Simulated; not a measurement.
# Molecular dynamics of CH6OSn (part 1 of 3)

- system: CH6OSn
- method: RKS B3LYP-D4/def2-SVP

It belongs to a series of runs on one base structure; here: dynamics from the highest image of the converged band. Figures and captions count atoms from 1; the log counts them from 0 in places.

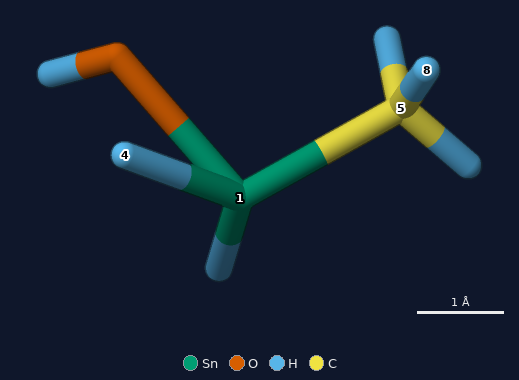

**Figure 1.** The starting structure (stick view, seen at a tilt; atoms are numbered from 1 in the order of the input). Sticks mark near contacts. Bond lengths as drawn: C–H 1.10 Å, C–Sn 2.18 Å, H–O 0.97 Å, H–Sn 1.75 to 1.77 Å and O–Sn 2.20 Å.

**Input file**
```yaml
crystal:
  periodic: [false, false, false]
  atoms:
    - { symbol: Sn, position_ang: [0.084014, -0.105141, -0.351465] }
    - { symbol: O, position_ang: [1.048948, 0.372738, 1.570719] }
    - { symbol: H, position_ang: [1.001218, -0.377376, 2.18714] }
    - { symbol: H, position_ang: [1.727635, -0.206263, 0.301819] }
    - { symbol: C, position_ang: [-1.009228, 1.729727, -0.771634] }
    - { symbol: H, position_ang: [-1.810514, 1.548933, -1.502789] }
    - { symbol: H, position_ang: [-1.449257, 2.060259, 0.182233] }
    - { symbol: H, position_ang: [-0.327795, 2.503934, -1.148822] }
    - { symbol: H, position_ang: [-1.13032, -1.30271, 0.028501] }
basis:
  gaussian: { orbitals: def2-SVP }
hamiltonian:
  xc: b3lyp
  dispersion: d4
md:
  timestep: 0.5
  n_steps: 200
  ensemble: nve
  temperature: 100.0
  initial_velocities: maxwell_boltzmann
  seed: 7702
```

Run as:
```bash
dft run input.yaml --threads 2 --pin off --max-ram 3072MiB --backend cpu --events-out ev --progress --plain --runs-dir out
```

**Log**
```
Engine: dft, x86_64-unknown-linux-gnu
Functional definition: B3LYP
  parameter a0 = 0.2
  parameter ax = 0.72
  parameter ac = 0.81
  exchange = (1 - a0 - ax)*slater_x + ax*b88_x + a0*exact_x
  correlation = (1 - ac)*vwn_rpa_c + ac*lyp_c
1006 factors; integrals over basis functions are off by at most 3.1e-4 eV
mean field evaluation 1: about -8999.1783 eV, gradient 7.2e1 eV
mean field evaluation 2: about -8924.8591 eV, gradient 1.7e2 eV
mean field evaluation 4: about -9009.9119 eV, gradient 1.7e1 eV
mean field evaluation 8: about -9010.6569 eV, gradient 1.7e-1 eV
mean field evaluation 16: about -9010.6570 eV, gradient 4.5e-5 eV
mean field -9010.65703474 eV, -331.1355383839 hartree, gradient 4.5e-5 eV, S^2 0.000000; 0 other end points of the search recorded, 0 dependent functions left out
the calculation of the forces begins
reference -9010.65728009 eV, -331.1355474003 hartree; 21, 21 occupied and 63, 63 virtual orbitals, 1006 factors
md step     0: t =     0.00 fs  T =   100.0 K  F+E_penalty+E_count = -9010.88043490 eV  E_kin = 0.090482 eV  conserved = -9010.78995290 eV  (27 SCF iters)
these checks for a lower state are left out or cut short: starts, cluster_reference, orbital_swaps, neighbouring_geometries, increment
1006 factors; integrals over basis functions are off by at most 3.2e-4 eV
mean field -9010.65509808 eV, -331.1354672131 hartree, gradient 1.3e-5 eV, S^2 0.000000; 0 other end points of the search recorded, 0 dependent functions left out
the calculation of the forces begins
reference -9010.65534329 eV, -331.1354762245 hartree; 21, 21 occupied and 63, 63 virtual orbitals, 1006 factors
md step     1: t =     0.50 fs  T =    98.0 K  F+E_penalty+E_count = -9010.87856946 eV  E_kin = 0.088650 eV  conserved = -9010.78991930 eV  (25 SCF iters)
[... from here on the SCF iterations and repeated set-up lines of each step are left out, up to the last step ...]
md step     2: t =     1.00 fs  T =    92.6 K  F+E_penalty+E_count = -9010.87355730 eV  E_kin = 0.083741 eV  conserved = -9010.78981581 eV  (25 SCF iters)
md step     3: t =     1.50 fs  T =    85.5 K  F+E_penalty+E_count = -9010.86702498 eV  E_kin = 0.077336 eV  conserved = -9010.78968857 eV  (25 SCF iters)
md step     4: t =     2.00 fs  T =    78.9 K  F+E_penalty+E_count = -9010.86095126 eV  E_kin = 0.071352 eV  conserved = -9010.78959934 eV  (24 SCF iters)
md step     5: t =     2.50 fs  T =    74.2 K  F+E_penalty+E_count = -9010.85672372 eV  E_kin = 0.067135 eV  conserved = -9010.78958885 eV  (25 SCF iters)
md step     6: t =     3.00 fs  T =    71.7 K  F+E_penalty+E_count = -9010.85452000 eV  E_kin = 0.064869 eV  conserved = -9010.78965095 eV  (25 SCF iters)
md step     7: t =     3.50 fs  T =    70.4 K  F+E_penalty+E_count = -9010.85339713 eV  E_kin = 0.063658 eV  conserved = -9010.78973912 eV  (25 SCF iters)
md step     8: t =     4.00 fs  T =    68.7 K  F+E_penalty+E_count = -9010.85199207 eV  E_kin = 0.062193 eV  conserved = -9010.78979935 eV  (26 SCF iters)
md step     9: t =     4.50 fs  T =    65.8 K  F+E_penalty+E_count = -9010.84935082 eV  E_kin = 0.059550 eV  conserved = -9010.78980127 eV  (24 SCF iters)
md step    10: t =     5.00 fs  T =    61.5 K  F+E_penalty+E_count = -9010.84541419 eV  E_kin = 0.055667 eV  conserved = -9010.78974724 eV  (25 SCF iters)
md step    11: t =     5.50 fs  T =    56.7 K  F+E_penalty+E_count = -9010.84099802 eV  E_kin = 0.051334 eV  conserved = -9010.78966374 eV  (26 SCF iters)
md step    12: t =     6.00 fs  T =    52.8 K  F+E_penalty+E_count = -9010.83739570 eV  E_kin = 0.047811 eV  conserved = -9010.78958422 eV  (25 SCF iters)
md step    13: t =     6.50 fs  T =    51.2 K  F+E_penalty+E_count = -9010.83585198 eV  E_kin = 0.046315 eV  conserved = -9010.78953680 eV  (26 SCF iters)
md step    14: t =     7.00 fs  T =    52.6 K  F+E_penalty+E_count = -9010.83711356 eV  E_kin = 0.047577 eV  conserved = -9010.78953676 eV  (25 SCF iters)
md step    15: t =     7.50 fs  T =    57.0 K  F+E_penalty+E_count = -9010.84118470 eV  E_kin = 0.051602 eV  conserved = -9010.78958285 eV  (26 SCF iters)
md step    16: t =     8.00 fs  T =    63.8 K  F+E_penalty+E_count = -9010.84735150 eV  E_kin = 0.057695 eV  conserved = -9010.78965633 eV  (26 SCF iters)
md step    17: t =     8.50 fs  T =    71.6 K  F+E_penalty+E_count = -9010.85448625 eV  E_kin = 0.064762 eV  conserved = -9010.78972453 eV  (30 SCF iters)
md step    18: t =     9.00 fs  T =    79.4 K  F+E_penalty+E_count = -9010.86156441 eV  E_kin = 0.071813 eV  conserved = -9010.78975180 eV  (30 SCF iters)
md step    19: t =     9.50 fs  T =    86.8 K  F+E_penalty+E_count = -9010.86821126 eV  E_kin = 0.078493 eV  conserved = -9010.78971799 eV  (30 SCF iters)
md step    20: t =    10.00 fs  T =    94.3 K  F+E_penalty+E_count = -9010.87499694 eV  E_kin = 0.085363 eV  conserved = -9010.78963415 eV  (28 SCF iters)
md step    21: t =    10.50 fs  T =   103.6 K  F+E_penalty+E_count = -9010.88324780 eV  E_kin = 0.093705 eV  conserved = -9010.78954235 eV  (31 SCF iters)
md step    22: t =    11.00 fs  T =   115.9 K  F+E_penalty+E_count = -9010.89440134 eV  E_kin = 0.104911 eV  conserved = -9010.78949034 eV  (31 SCF iters)
md step    23: t =    11.50 fs  T =   132.4 K  F+E_penalty+E_count = -9010.90928743 eV  E_kin = 0.119790 eV  conserved = -9010.78949740 eV  (30 SCF iters)
md step    24: t =    12.00 fs  T =   152.8 K  F+E_penalty+E_count = -9010.92784125 eV  E_kin = 0.138302 eV  conserved = -9010.78953966 eV  (30 SCF iters)
md step    25: t =    12.50 fs  T =   176.7 K  F+E_penalty+E_count = -9010.94946091 eV  E_kin = 0.159892 eV  conserved = -9010.78956886 eV  (31 SCF iters)
md step    26: t =    13.00 fs  T =   203.6 K  F+E_penalty+E_count = -9010.97373749 eV  E_kin = 0.184191 eV  conserved = -9010.78954679 eV  (31 SCF iters)
md step    27: t =    13.50 fs  T =   233.8 K  F+E_penalty+E_count = -9011.00104562 eV  E_kin = 0.211578 eV  conserved = -9010.78946777 eV  (31 SCF iters)
md step    28: t =    14.00 fs  T =   268.9 K  F+E_penalty+E_count = -9011.03265034 eV  E_kin = 0.243293 eV  conserved = -9010.78935713 eV  (31 SCF iters)
md step    29: t =    14.50 fs  T =   310.6 K  F+E_penalty+E_count = -9011.07033603 eV  E_kin = 0.281082 eV  conserved = -9010.78925405 eV  (31 SCF iters, 3 dispersion substeps)
md step    30: t =    15.00 fs  T =   361.0 K  F+E_penalty+E_count = -9011.11580306 eV  E_kin = 0.326608 eV  conserved = -9010.78919481 eV  (30 SCF iters, 3 dispersion substeps)
md step    31: t =    15.50 fs  T =   421.0 K  F+E_penalty+E_count = -9011.17010512 eV  E_kin = 0.380904 eV  conserved = -9010.78920075 eV  (31 SCF iters, 3 dispersion substeps)
md step    32: t =    16.00 fs  T =   490.8 K  F+E_penalty+E_count = -9011.23331572 eV  E_kin = 0.444042 eV  conserved = -9010.78927419 eV  (29 SCF iters, 3 dispersion substeps)
md step    33: t =    16.50 fs  T =   569.3 K  F+E_penalty+E_count = -9011.30449968 eV  E_kin = 0.515101 eV  conserved = -9010.78939895 eV  (30 SCF iters, 3 dispersion substeps)
md step    34: t =    17.00 fs  T =   654.8 K  F+E_penalty+E_count = -9011.38198274 eV  E_kin = 0.592438 eV  conserved = -9010.78954449 eV  (30 SCF iters, 3 dispersion substeps)
md step    35: t =    17.50 fs  T =   745.1 K  F+E_penalty+E_count = -9011.46384390 eV  E_kin = 0.674168 eV  conserved = -9010.78967547 eV  (30 SCF iters, 3 dispersion substeps)
md step    36: t =    18.00 fs  T =   838.5 K  F+E_penalty+E_count = -9011.54847209 eV  E_kin = 0.758707 eV  conserved = -9010.78976554 eV  (29 SCF iters, 3 dispersion substeps)
md step    37: t =    18.50 fs  T =   934.0 K  F+E_penalty+E_count = -9011.63495148 eV  E_kin = 0.845137 eV  conserved = -9010.78981497 eV  (30 SCF iters, 3 dispersion substeps)
md step    38: t =    19.00 fs  T =  1031.3 K  F+E_penalty+E_count = -9011.72301419 eV  E_kin = 0.933154 eV  conserved = -9010.78986054 eV  (30 SCF iters, 3 dispersion substeps)
md step    39: t =    19.50 fs  T =  1130.1 K  F+E_penalty+E_count = -9011.81245135 eV  E_kin = 1.022493 eV  conserved = -9010.78995800 eV  (29 SCF iters, 3 dispersion substeps)
md step    40: t =    20.00 fs  T =  1229.1 K  F+E_penalty+E_count = -9011.90226565 eV  E_kin = 1.112127 eV  conserved = -9010.79013835 eV  (29 SCF iters, 3 dispersion substeps)
md step    41: t =    20.50 fs  T =  1326.0 K  F+E_penalty+E_count = -9011.99018723 eV  E_kin = 1.199807 eV  conserved = -9010.79038015 eV  (29 SCF iters, 3 dispersion substeps)
md step    42: t =    21.00 fs  T =  1417.2 K  F+E_penalty+E_count = -9012.07296571 eV  E_kin = 1.282342 eV  conserved = -9010.79062358 eV  (29 SCF iters, 3 dispersion substeps)
md step    43: t =    21.50 fs  T =  1499.2 K  F+E_penalty+E_count = -9012.14727929 eV  E_kin = 1.356478 eV  conserved = -9010.79080148 eV  (29 SCF iters, 3 dispersion substeps)
md step    44: t =    22.00 fs  T =  1569.2 K  F+E_penalty+E_count = -9012.21076255 eV  E_kin = 1.419888 eV  conserved = -9010.79087444 eV  (29 SCF iters, 3 dispersion substeps)
md step    45: t =    22.50 fs  T =  1626.6 K  F+E_penalty+E_count = -9012.26260989 eV  E_kin = 1.471761 eV  conserved = -9010.79084862 eV  (29 SCF iters, 3 dispersion substeps)
md step    46: t =    23.00 fs  T =  1671.9 K  F+E_penalty+E_count = -9012.30350237 eV  E_kin = 1.512741 eV  conserved = -9010.79076117 eV  (29 SCF iters, 3 dispersion substeps)
md step    47: t =    23.50 fs  T =  1706.8 K  F+E_penalty+E_count = -9012.33504046 eV  E_kin = 1.544380 eV  conserved = -9010.79066007 eV  (29 SCF iters, 3 dispersion substeps)
md step    48: t =    24.00 fs  T =  1733.4 K  F+E_penalty+E_count = -9012.35899824 eV  E_kin = 1.568412 eV  conserved = -9010.79058592 eV  (29 SCF iters, 3 dispersion substeps)
md step    49: t =    24.50 fs  T =  1753.0 K  F+E_penalty+E_count = -9012.37668532 eV  E_kin = 1.586125 eV  conserved = -9010.79055994 eV  (30 SCF iters, 3 dispersion substeps)
md step    50: t =    25.00 fs  T =  1766.1 K  F+E_penalty+E_count = -9012.38861629 eV  E_kin = 1.598037 eV  conserved = -9010.79057954 eV  (31 SCF iters, 3 dispersion substeps)
md step    51: t =    25.50 fs  T =  1772.6 K  F+E_penalty+E_count = -9012.39454796 eV  E_kin = 1.603926 eV  conserved = -9010.79062226 eV  (31 SCF iters, 3 dispersion substeps)
md step    52: t =    26.00 fs  T =  1771.8 K  F+E_penalty+E_count = -9012.39384707 eV  E_kin = 1.603196 eV  conserved = -9010.79065144 eV  (31 SCF iters, 3 dispersion substeps)
md step    53: t =    26.50 fs  T =  1763.3 K  F+E_penalty+E_count = -9012.38608814 eV  E_kin = 1.595460 eV  conserved = -9010.79062788 eV  (31 SCF iters, 3 dispersion substeps)
md step    54: t =    27.00 fs  T =  1747.4 K  F+E_penalty+E_count = -9012.37165198 eV  E_kin = 1.581118 eV  conserved = -9010.79053413 eV  (31 SCF iters, 3 dispersion substeps)
md step    55: t =    27.50 fs  T =  1725.9 K  F+E_penalty+E_count = -9012.35198709 eV  E_kin = 1.561599 eV  conserved = -9010.79038856 eV  (31 SCF iters, 3 dispersion substeps)
md step    56: t =    28.00 fs  T =  1701.0 K  F+E_penalty+E_count = -9012.32931157 eV  E_kin = 1.539068 eV  conserved = -9010.79024324 eV  (31 SCF iters, 3 dispersion substeps)
md step    57: t =    28.50 fs  T =  1675.1 K  F+E_penalty+E_count = -9012.30580666 eV  E_kin = 1.515649 eV  conserved = -9010.79015766 eV  (30 SCF iters, 3 dispersion substeps)
md step    58: t =    29.00 fs  T =  1649.6 K  F+E_penalty+E_count = -9012.28271986 eV  E_kin = 1.492561 eV  conserved = -9010.79015857 eV  (31 SCF iters, 3 dispersion substeps)
md step    59: t =    29.50 fs  T =  1624.3 K  F+E_penalty+E_count = -9012.25996333 eV  E_kin = 1.469741 eV  conserved = -9010.79022206 eV  (26 SCF iters, 3 dispersion substeps)
md step    60: t =    30.00 fs  T =  1598.3 K  F+E_penalty+E_count = -9012.23647048 eV  E_kin = 1.446177 eV  conserved = -9010.79029317 eV  (31 SCF iters, 3 dispersion substeps)
md step    61: t =    30.50 fs  T =  1570.2 K  F+E_penalty+E_count = -9012.21103013 eV  E_kin = 1.420707 eV  conserved = -9010.79032302 eV  (30 SCF iters, 3 dispersion substeps)
md step    62: t =    31.00 fs  T =  1539.3 K  F+E_penalty+E_count = -9012.18304671 eV  E_kin = 1.392752 eV  conserved = -9010.79029443 eV  (30 SCF iters, 3 dispersion substeps)
md step    63: t =    31.50 fs  T =  1505.9 K  F+E_penalty+E_count = -9012.15283072 eV  E_kin = 1.362609 eV  conserved = -9010.79022162 eV  (31 SCF iters, 3 dispersion substeps)
md step    64: t =    32.00 fs  T =  1471.3 K  F+E_penalty+E_count = -9012.12139013 eV  E_kin = 1.331253 eV  conserved = -9010.79013696 eV  (31 SCF iters, 3 dispersion substeps)
md step    65: t =    32.50 fs  T =  1436.6 K  F+E_penalty+E_count = -9012.08992964 eV  E_kin = 1.299855 eV  conserved = -9010.79007492 eV  (30 SCF iters, 3 dispersion substeps)
md step    66: t =    33.00 fs  T =  1402.8 K  F+E_penalty+E_count = -9012.05931172 eV  E_kin = 1.269253 eV  conserved = -9010.79005840 eV  (31 SCF iters, 3 dispersion substeps)
md step    67: t =    33.50 fs  T =  1370.0 K  F+E_penalty+E_count = -9012.02968867 eV  E_kin = 1.239596 eV  conserved = -9010.79009254 eV  (31 SCF iters, 3 dispersion substeps)
md step    68: t =    34.00 fs  T =  1337.6 K  F+E_penalty+E_count = -9012.00041049 eV  E_kin = 1.210245 eV  conserved = -9010.79016512 eV  (30 SCF iters, 3 dispersion substeps)
md step    69: t =    34.50 fs  T =  1304.1 K  F+E_penalty+E_count = -9011.97022604 eV  E_kin = 1.179979 eV  conserved = -9010.79024732 eV  (31 SCF iters, 3 dispersion substeps)
md step    70: t =    35.00 fs  T =  1268.1 K  F+E_penalty+E_count = -9011.93774633 eV  E_kin = 1.147445 eV  conserved = -9010.79030123 eV  (30 SCF iters, 3 dispersion substeps)
md step    71: t =    35.50 fs  T =  1228.7 K  F+E_penalty+E_count = -9011.90203513 eV  E_kin = 1.111738 eV  conserved = -9010.79029747 eV  (31 SCF iters, 3 dispersion substeps)
md step    72: t =    36.00 fs  T =  1185.7 K  F+E_penalty+E_count = -9011.86305280 eV  E_kin = 1.072818 eV  conserved = -9010.79023496 eV  (30 SCF iters, 3 dispersion substeps)
md step    73: t =    36.50 fs  T =  1140.0 K  F+E_penalty+E_count = -9011.82165675 eV  E_kin = 1.031508 eV  conserved = -9010.79014876 eV  (31 SCF iters, 3 dispersion substeps)
md step    74: t =    37.00 fs  T =  1093.0 K  F+E_penalty+E_count = -9011.77905960 eV  E_kin = 0.988967 eV  conserved = -9010.79009259 eV  (30 SCF iters, 3 dispersion substeps)
md step    75: t =    37.50 fs  T =  1045.4 K  F+E_penalty+E_count = -9011.73601897 eV  E_kin = 0.945918 eV  conserved = -9010.79010146 eV  (30 SCF iters, 3 dispersion substeps)
md step    76: t =    38.00 fs  T =   997.1 K  F+E_penalty+E_count = -9011.69231484 eV  E_kin = 0.902151 eV  conserved = -9010.79016338 eV  (30 SCF iters, 3 dispersion substeps)
md step    77: t =    38.50 fs  T =   946.8 K  F+E_penalty+E_count = -9011.64693890 eV  E_kin = 0.856714 eV  conserved = -9010.79022445 eV  (27 SCF iters, 3 dispersion substeps)
md step    78: t =    39.00 fs  T =   893.7 K  F+E_penalty+E_count = -9011.59890801 eV  E_kin = 0.808682 eV  conserved = -9010.79022593 eV  (30 SCF iters, 3 dispersion substeps)
md step    79: t =    39.50 fs  T =   837.8 K  F+E_penalty+E_count = -9011.54815486 eV  E_kin = 0.758014 eV  conserved = -9010.79014124 eV  (30 SCF iters, 3 dispersion substeps)
md step    80: t =    40.00 fs  T =   780.2 K  F+E_penalty+E_count = -9011.49594494 eV  E_kin = 0.705958 eV  conserved = -9010.78998695 eV  (30 SCF iters, 3 dispersion substeps)
md step    81: t =    40.50 fs  T =   723.7 K  F+E_penalty+E_count = -9011.44463915 eV  E_kin = 0.654831 eV  conserved = -9010.78980822 eV  (30 SCF iters, 3 dispersion substeps)
md step    82: t =    41.00 fs  T =   671.2 K  F+E_penalty+E_count = -9011.39700233 eV  E_kin = 0.607346 eV  conserved = -9010.78965600 eV  (30 SCF iters, 3 dispersion substeps)
md step    83: t =    41.50 fs  T =   625.4 K  F+E_penalty+E_count = -9011.35540771 eV  E_kin = 0.565840 eV  conserved = -9010.78956802 eV  (30 SCF iters, 3 dispersion substeps)
md step    84: t =    42.00 fs  T =   587.6 K  F+E_penalty+E_count = -9011.32123580 eV  E_kin = 0.531677 eV  conserved = -9010.78955921 eV  (30 SCF iters, 3 dispersion substeps)
md step    85: t =    42.50 fs  T =   558.1 K  F+E_penalty+E_count = -9011.29463477 eV  E_kin = 0.505016 eV  conserved = -9010.78961919 eV  (30 SCF iters, 3 dispersion substeps)
md step    86: t =    43.00 fs  T =   536.0 K  F+E_penalty+E_count = -9011.27468792 eV  E_kin = 0.484974 eV  conserved = -9010.78971427 eV  (29 SCF iters, 3 dispersion substeps)
md step    87: t =    43.50 fs  T =   519.6 K  F+E_penalty+E_count = -9011.25993941 eV  E_kin = 0.470141 eV  conserved = -9010.78979871 eV  (30 SCF iters, 3 dispersion substeps)
md step    88: t =    44.00 fs  T =   507.6 K  F+E_penalty+E_count = -9011.24911227 eV  E_kin = 0.459281 eV  conserved = -9010.78983103 eV  (30 SCF iters, 3 dispersion substeps)
md step    89: t =    44.50 fs  T =   499.5 K  F+E_penalty+E_count = -9011.24174159 eV  E_kin = 0.451946 eV  conserved = -9010.78979603 eV  (30 SCF iters, 3 dispersion substeps)
md step    90: t =    45.00 fs  T =   495.9 K  F+E_penalty+E_count = -9011.23838201 eV  E_kin = 0.448661 eV  conserved = -9010.78972098 eV  (30 SCF iters, 3 dispersion substeps)
md step    91: t =    45.50 fs  T =   497.9 K  F+E_penalty+E_count = -9011.24017693 eV  E_kin = 0.450512 eV  conserved = -9010.78966502 eV  (29 SCF iters, 3 dispersion substeps)
md step    92: t =    46.00 fs  T =   506.5 K  F+E_penalty+E_count = -9011.24795910 eV  E_kin = 0.458277 eV  conserved = -9010.78968217 eV  (30 SCF iters, 3 dispersion substeps)
md step    93: t =    46.50 fs  T =   521.3 K  F+E_penalty+E_count = -9011.26144419 eV  E_kin = 0.471663 eV  conserved = -9010.78978102 eV  (31 SCF iters, 3 dispersion substeps)
md step    94: t =    47.00 fs  T =   540.6 K  F+E_penalty+E_count = -9011.27910564 eV  E_kin = 0.489188 eV  conserved = -9010.78991739 eV  (30 SCF iters, 3 dispersion substeps)
md step    95: t =    47.50 fs  T =   562.3 K  F+E_penalty+E_count = -9011.29884090 eV  E_kin = 0.508815 eV  conserved = -9010.79002582 eV  (27 SCF iters, 3 dispersion substeps)
md step    96: t =    48.00 fs  T =   584.5 K  F+E_penalty+E_count = -9011.31896597 eV  E_kin = 0.528904 eV  conserved = -9010.79006157 eV  (30 SCF iters, 3 dispersion substeps)
md step    97: t =    48.50 fs  T =   606.6 K  F+E_penalty+E_count = -9011.33891217 eV  E_kin = 0.548891 eV  conserved = -9010.79002099 eV  (30 SCF iters, 3 dispersion substeps)
md step    98: t =    49.00 fs  T =   629.3 K  F+E_penalty+E_count = -9011.35930373 eV  E_kin = 0.569370 eV  conserved = -9010.78993422 eV  (30 SCF iters, 3 dispersion substeps)
md step    99: t =    49.50 fs  T =   653.9 K  F+E_penalty+E_count = -9011.38150799 eV  E_kin = 0.591665 eV  conserved = -9010.78984313 eV  (30 SCF iters, 3 dispersion substeps)
md step   100: t =    50.00 fs  T =   682.1 K  F+E_penalty+E_count = -9011.40697124 eV  E_kin = 0.617186 eV  conserved = -9010.78978540 eV  (31 SCF iters, 3 dispersion substeps)
md step   101: t =    50.50 fs  T =   714.9 K  F+E_penalty+E_count = -9011.43662688 eV  E_kin = 0.646846 eV  conserved = -9010.78978091 eV  (31 SCF iters, 3 dispersion substeps)
md step   102: t =    51.00 fs  T =   752.4 K  F+E_penalty+E_count = -9011.47057118 eV  E_kin = 0.680743 eV  conserved = -9010.78982853 eV  (31 SCF iters, 3 dispersion substeps)
md step   103: t =    51.50 fs  T =   793.7 K  F+E_penalty+E_count = -9011.50808150 eV  E_kin = 0.718176 eV  conserved = -9010.78990582 eV  (30 SCF iters, 3 dispersion substeps)
md step   104: t =    52.00 fs  T =   837.7 K  F+E_penalty+E_count = -9011.54797514 eV  E_kin = 0.758000 eV  conserved = -9010.78997493 eV  (30 SCF iters, 3 dispersion substeps)
```

Time and hardware: the B3LYP-D4/def2-SVP dynamics run behind this (9 atoms in its input) took 4.7 min of wall time on 2 threads of Intel Xeon 6975P-C (Granite Rapids), with a peak memory of 0.18 GiB. The host was shared, and the program was a development build.
